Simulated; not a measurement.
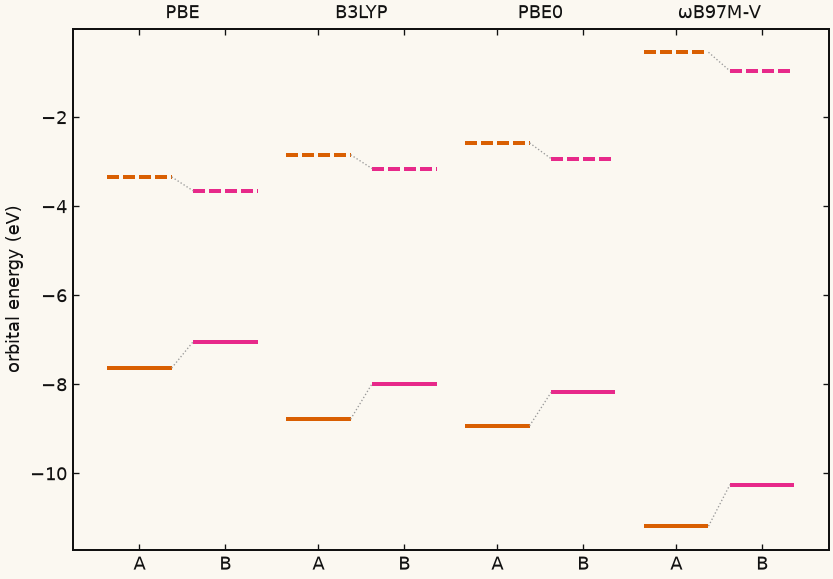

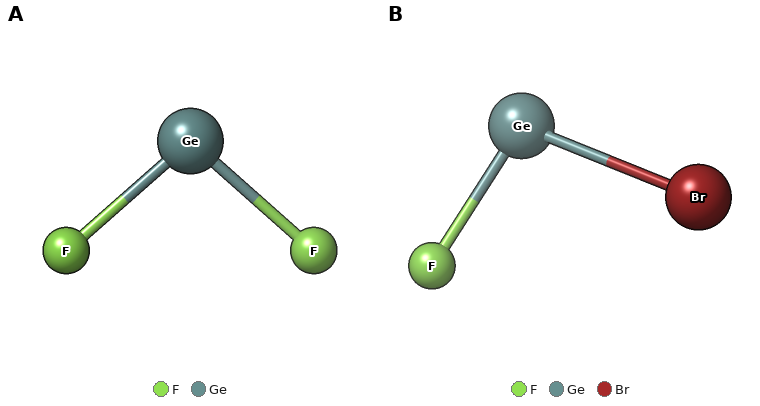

One change: A, GeF₂ (SMILES [F][Ge][F]), becomes B, GeBrF (SMILES [F][Ge][Br]). F on Ge is replaced by Br. HOMO (solid) and LUMO (dashed) computed in def2-TZVPP at PBE0-D4/def2-TZVP geometries, both minima by their frequencies, gas phase.

Q: What does the change do to HOMO and LUMO?

A: PBE: the HOMO rises by 0.59 eV, the LUMO falls by 0.31 eV, and the separation goes from 4.29 to 3.39 eV. B3LYP: the HOMO rises by 0.80 eV, the LUMO falls by 0.31 eV, and the separation goes from 5.94 to 4.83 eV. PBE0: the HOMO rises by 0.75 eV, the LUMO falls by 0.35 eV, and the separation goes from 6.36 to 5.25 eV. ωB97M-V: the HOMO rises by 0.93 eV, the LUMO falls by 0.42 eV, and the separation goes from 10.64 to 9.29 eV.

Q: Do the functionals agree on the effect?

A: They agree on the direction for both levels; the HOMO shift lies between 0.59 and 0.93 eV and the LUMO shift between −0.42 and −0.31 eV, while the separations themselves differ by up to 6.4 eV between functionals.
